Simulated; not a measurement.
# Run report: GaP, single-point calculation

- system: GaP (Cmcm, 12 atoms in the cell)
- method: DFT PBE, scalar-relativistic, plane waves, PAW, no spin polarisation

Figures and captions count atoms from 1; the log counts them from 0 in places.

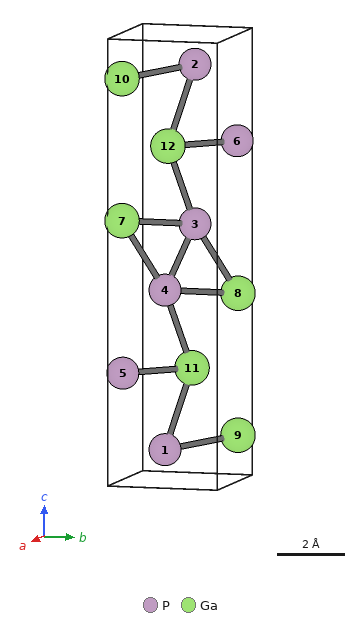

*The input geometry (ball-and-stick view of the cell of the calculation, seen slightly off an axis; atoms are numbered from 1 in the order of the input).*

Input file
```yaml
crystal:
  lattice:
    - [2.3631501721, -2.4952607951, 0.0]
    - [2.3631501721, 2.4952607951, 0.0]
    - [0.0, 0.0, 13.6650768444]
  atoms:
    - { symbol: P, position: [0.6034047259, 0.3965952741, 0.0715785647] }
    - { symbol: P, position: [0.3965952741, 0.6034047259, 0.9284214353] }
    - { symbol: P, position: [0.3965952741, 0.6034047259, 0.5715785647] }
    - { symbol: P, position: [0.6034047259, 0.3965952741, 0.4284214353] }
    - { symbol: P, position: [0.8946964872, 0.1053035128, 0.25] }
    - { symbol: P, position: [0.1053035128, 0.8946964872, 0.75] }
    - { symbol: Ga, position: [0.9002995032, 0.0997004968, 0.5911857836] }
    - { symbol: Ga, position: [0.0997004968, 0.9002995032, 0.4088142164] }
    - { symbol: Ga, position: [0.0997004968, 0.9002995032, 0.0911857836] }
    - { symbol: Ga, position: [0.9002995032, 0.0997004968, 0.9088142164] }
    - { symbol: Ga, position: [0.4167973915, 0.5832026085, 0.25] }
    - { symbol: Ga, position: [0.5832026085, 0.4167973915, 0.75] }
basis:
  ecutwfc: 420
kpoints:
  mp_grid: { grid: [10, 10, 4] }
  band_path:
    path:
      - [[0.0, 0.0, 0.0], [-0.5, 0.5, 0.0], [-0.47422848, 0.52577152, 0.0]]
      - [[0.47422848, 0.47422848, 0.0], [0.0, 0.0, 0.0], [0.0, 0.0, 0.5], [0.47422848, 0.47422848, 0.5]]
      - [[-0.47422848, 0.52577152, 0.5], [-0.5, 0.5, 0.5], [-0.5, 0.5, 0.0]]
      - [[0.0, 0.0, 0.0], [0.0, 0.5, 0.0], [0.0, 0.5, 0.5], [0.0, 0.0, 0.5], [-0.5, 0.5, 0.5]]
    npoints: 12
hamiltonian:
  xc: pbe
scf:
  occupations: { method: fermi_dirac, width: 0.1 }
  n_extra_bands: 6
output:
  forces: true
  stress: true
  eigenvalues: true
```

Command:
```bash
dft run input.yaml --threads 4 --pin off --max-ram 10240MiB --backend cpu --events-out ev --progress --plain --runs-dir out
```

The program's output
```
scf.n_extra_bands = 6 over 54 filled bands (N_el = 108.0): the run solves 60 bands
Engine: dft, aarch64-unknown-linux-gnu
Pseudopotentials: kind: paw
Pseudopotential: P, paw, valence charge 5, recommended cutoff 420 eV (normal), P.paw
Pseudopotential: Ga, paw, valence charge 13, recommended cutoff 420 eV (normal), Ga.paw
Functional definition: PBE
  parameter kappa = 0.804
  parameter beta = 0.06672455060314922
  exchange = pbe_x(kappa = kappa, mu = beta*pi^2/3)
  correlation = pbe_c(beta = beta)
Crystal: 12 atoms, lattice volume = 161.157 Å³
Basis set: ecut = 420 eV, 3163 PW (Γ), exchange–correlation on 48×48×192 points (8 copies of the dense FFT grid, shifted against one another)
Bands: 60, of which v1, the nominal top of the filled ones, is band 54 counted from 1 (53 counted from 0)
Symmetry: 8 space group operations
Space group: Cmcm (ITA 63), of the structure as read, at distance tolerance 5.4e-5 Å
k-points: 93 of 400
Non-local potential: P, projectors of the file, l = 0: 2, l = 1: 2, l = 2: 2
Non-local potential: Ga, projectors of the file, l = 0: 2, l = 1: 2, l = 2: 3, l = 3: 1
PAW form: soft (Blöchl's): semilocal exchange-correlation on the pseudo side does not see the compensation charge
PAW one-centre angular grid: P, 110 points (default); XC on 64 Gauss nodes
PAW one-centre angular grid: Ga, 590 points (default); XC on 64 Gauss nodes
Initial density: superposition of atomic densities (neutral atoms: chi_scale 0, normalization atom), corrected by the library's trained network
Initial wavefunctions: pseudopotential atomic-orbital guess
Functional: x = pbe(κ = 0.804, μ = 0.2195149727645171), c = pbe(β = 0.06672455060314922)
SCF iter   1: F=—  HF=-27229.045286 eV  |F-HF|=—  |Δ(HF+E_count)|=         —  Δρ=2.65e-3  dr2=8.81e-3  ethr=1.77e-3  ⟨swp⟩=7.2  Hψ=22436  notcnv=0
preconditioner: auto → Kerker (q_TF=auto, 2.552 Å⁻¹)  [metal: Δε(μ)=0.013 eV  Ē_g=13.104 eV  σ=0.100 eV  W_gap=0.03  n_scr=40 (ndim 8)  ℏωp=30.4 eV  f_vac=0.000  D(μ)=2.43/eV (n_scr^D=6)]
SCF iter   2: F=—  HF=-27229.044701 eV  |F-HF|=—  |Δ(HF+E_count)|=   5.85e-4  Δρ=1.70e-3  dr2=3.79e-3  ethr=8.16e-6  ⟨swp⟩=2.1  Hψ=11294  notcnv=0
SCF iter   3: F=—  HF=-27229.043946 eV  |F-HF|=—  |Δ(HF+E_count)|=   7.55e-4  Δρ=3.58e-4  dr2=1.61e-4  ethr=3.51e-6  ⟨swp⟩=2.0  Hψ=8252  notcnv=0
SCF iter   4: F=—  HF=-27229.043925 eV  |F-HF|=—  |Δ(HF+E_count)|=   2.07e-5  Δρ=1.26e-4  dr2=3.56e-5  ethr=1.49e-7  ⟨swp⟩=2.1  Hψ=10137  notcnv=0
SCF iter   5: F=—  HF=-27229.043929 eV  |F-HF|=—  |Δ(HF+E_count)|=   4.43e-6  Δρ=9.62e-5  dr2=1.41e-5  ethr=3.30e-8  ⟨swp⟩=2.0  Hψ=10565  notcnv=0
SCF iter   6: F=—  HF=-27229.043925 eV  |F-HF|=—  |Δ(HF+E_count)|=   4.10e-6  Δρ=1.16e-5  dr2=3.06e-7  ethr=1.30e-8  ⟨swp⟩=2.0  Hψ=10593  notcnv=0
SCF iter   7: F=-27229.043925 eV  HF=-27229.043925 eV  |F-HF|=4.24e-8  |Δ(HF+E_count)|=   1.83e-8  Δρ=4.27e-6  dr2=4.12e-8  ethr=9.26e-11  ⟨swp⟩=4.9  Hψ=22942  notcnv=0
SCF 1 converged in 7 iterations: F = -27229.043925 eV  dr2 = 4.12e-8
  greatest PAW one-centre occupation: 0.995 electrons in one spin orbital (limit 2), on the Ga atom at site 11 (counted from 0), in its partial waves of l = 2
```

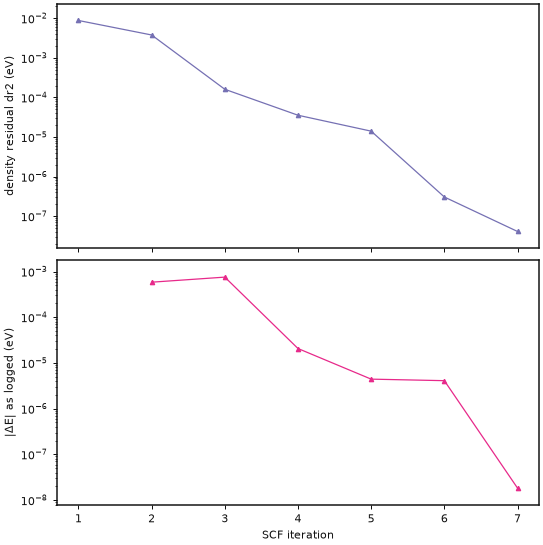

*Convergence of the self-consistent field: density residual dr2 and size of the energy change against the SCF iteration.*

The residual falls at every step.

```
NSCF: frozen V_eff on 136 k-points
SCF converged after 7 iterations
Free energy (F): -27229.043925 eV
Harris-Foulkes:  -27229.043925 eV  (|F-HF|=4.24e-8)
Internal energy: -27228.961916 eV  (E = F + TS)
E sigma→0 (E₀):  -27229.002920 eV
Entropy (-TS):   -0.082010 eV (-6.834 meV/atom)
Fermi energy:    13.836811 eV
--- Per-component energies (eV) ---
  E_band       = 247.936697
  E_kinetic    = 1161.727487
  E_local      = -10840.482319  (includes V_loc(G=0)·N_el)
  E_nonlocal   = 2751.219851
  E_hartree    = 5208.592526
  E_xc         = -807.358575
  E_vxc        = -744.484456  (∫ρ·V_xc dr)
  E_paw        = -15341.120944  (= ΣΔE_a)
  E_vpaw       = -2497.238418  (= ΣTr[D̂ρ^β])
  E_aug_tail   = -0.000644  (compensation charges beyond the density's cutoff)
  E_ewald      = -9361.539298
  E_smearing   = -0.082010  (= −TS)
  E_closure    = -0.000000  (closes the sum)
  Σ components = -27229.043925   (vs F -27229.043925, Δ=0.00e0)
--- Forces (eV/Å), atoms counted from 1 ---
  atom   1  P      0.00000000    -0.00039366     0.00031752
  atom   2  P     -0.00000000     0.00039366    -0.00031752
  atom   3  P     -0.00000000     0.00039366     0.00031752
  atom   4  P      0.00000000    -0.00039366    -0.00031752
  atom   5  P     -0.00000000    -0.00005039     0.00000000
  atom   6  P      0.00000000     0.00005039    -0.00000000
  atom   7  Ga     0.00000000    -0.00066576    -0.00030227
  atom   8  Ga    -0.00000000     0.00066576     0.00030227
  atom   9  Ga    -0.00000000     0.00066576    -0.00030227
  atom  10  Ga     0.00000000    -0.00066576     0.00030227
  atom  11  Ga     0.00000000     0.00003044    -0.00000000
  atom  12  Ga    -0.00000000    -0.00003044     0.00000000
  max |Σ_I F_I| component: 1.56e-17 eV/Å
--- Stress (GPa, compression-positive) ---
       30.701387       0.000000      -0.000000
        0.000000      30.695926       0.000000
       -0.000000       0.000000      30.699864
  P = ⅓ Tr σ = 30.6991 GPa (306.991 kbar)
--- Band table (eV; the first three rows and the last of 93) ---
  k-point 0: bands = ["-2.4360", "-2.1796", "-2.0300", "-1.9972", "-1.8609", "-1.7640", "-1.7562", "-1.7310", "-1.7190", "-1.7026", "-1.7020", "-1.6837", "-1.6796", "-1.6629", "-1.6406", "-1.6371", "-1.6370", "-1.6293", "-1.6281", "-1.6160", "-1.5977", "-1.5878", "-1.5463", "-1.5433", "-1.5371", "-1.5311", "-1.5233", "-1.5057", "-1.5046", "-1.4871", "-1.4656", "-1.4400", "-1.1068", "0.6146", "1.2909", "4.0829", "5.4787", "9.1167", "9.3560", "9.5262", "9.5451", "9.8542", "9.9909", "10.0112", "10.2092", "10.3120", "10.3943", "10.5990", "11.1008", "11.2158", "11.2925", "12.7473", "12.8545", "13.0386", "13.6222", "13.6667", "15.5229", "15.9131", "16.3728", "16.6036"]
  k-point 1: bands = ["-2.4023", "-2.2187", "-2.0254", "-2.0026", "-1.8576", "-1.7940", "-1.7517", "-1.7174", "-1.7144", "-1.7060", "-1.7020", "-1.6998", "-1.6837", "-1.6569", "-1.6409", "-1.6405", "-1.6353", "-1.6337", "-1.6334", "-1.6289", "-1.5912", "-1.5852", "-1.5638", "-1.5580", "-1.5406", "-1.5279", "-1.5228", "-1.5069", "-1.5023", "-1.4893", "-1.4827", "-1.4461", "-0.8697", "0.1730", "1.8200", "3.5258", "6.1001", "8.2923", "9.3937", "9.4494", "9.6515", "9.7287", "10.0388", "10.2326", "10.2699", "10.3316", "10.6987", "10.9328", "11.0216", "11.2487", "11.2900", "12.3836", "12.6106", "12.8596", "13.7296", "14.2758", "15.1216", "16.2908", "16.3558", "16.6144"]
  k-point 2: bands = ["-2.3141", "-2.3141", "-2.0144", "-2.0144", "-1.8396", "-1.8396", "-1.7319", "-1.7319", "-1.7127", "-1.7127", "-1.6924", "-1.6924", "-1.6793", "-1.6793", "-1.6446", "-1.6446", "-1.6401", "-1.6401", "-1.6309", "-1.6309", "-1.5769", "-1.5769", "-1.5759", "-1.5759", "-1.5389", "-1.5389", "-1.5133", "-1.5133", "-1.4952", "-1.4952", "-1.4631", "-1.4631", "-0.3990", "-0.3990", "2.6509", "2.6509", "7.1635", "7.1635", "9.4991", "9.4991", "9.5623", "9.5623", "10.1178", "10.1178", "10.4130", "10.4130", "10.8686", "10.8686", "11.2784", "11.2784", "11.9280", "11.9280", "12.3332", "12.3332", "14.3600", "14.3600", "15.3552", "15.3552", "16.4557", "16.4557"]
  k-point 92: bands = ["-2.1660", "-2.1660", "-2.0163", "-2.0163", "-1.9466", "-1.9466", "-1.8306", "-1.8306", "-1.7307", "-1.7307", "-1.7225", "-1.7225", "-1.6599", "-1.6599", "-1.6114", "-1.6114", "-1.5996", "-1.5996", "-1.5225", "-1.5225", "-1.5115", "-1.5115", "-1.5067", "-1.5067", "-1.4753", "-1.4753", "-1.4565", "-1.4565", "-1.4552", "-1.4552", "2.0437", "2.0437", "3.2844", "3.2844", "4.1822", "4.1822", "5.8193", "5.8193", "5.9363", "5.9363", "6.2732", "6.2732", "6.5039", "6.5039", "7.3611", "7.3611", "8.3165", "8.3165", "8.9969", "8.9969", "9.3734", "9.3734", "9.8172", "9.8172", "12.4817", "12.4817", "13.7813", "13.7813", "14.3746", "14.3746"]
```

Key numbers

```json
{"quantity": "outcome", "value": "converged"}
{"quantity": "space group (tolerance 0.01 Å)", "value": "Cmcm (63)"}
{"quantity": "electrons treated", "value": "108"}
{"quantity": "free energy", "value": "−27229.0439 eV"}
{"quantity": "Fermi energy", "value": "13.837 eV"}
{"quantity": "gap on the k-point mesh", "value": "none (metallic)"}
{"quantity": "pressure", "value": "30.70 GPa"}
{"quantity": "largest force (length of the vector)", "value": "0.001 eV/Å"}
{"quantity": "hardware", "value": "4 threads of Arm Neoverse V1, 24 GiB of memory available, shared host"}
{"quantity": "wall time", "value": "26 s (CPU time 1.7 min)"}
{"quantity": "peak memory", "value": "0.95 GiB"}
```

Remarks

Results for this metal are sensitive to the k-point mesh. The cell is under a pressure of 31 GPa at this level, so it is not at its equilibrium volume.
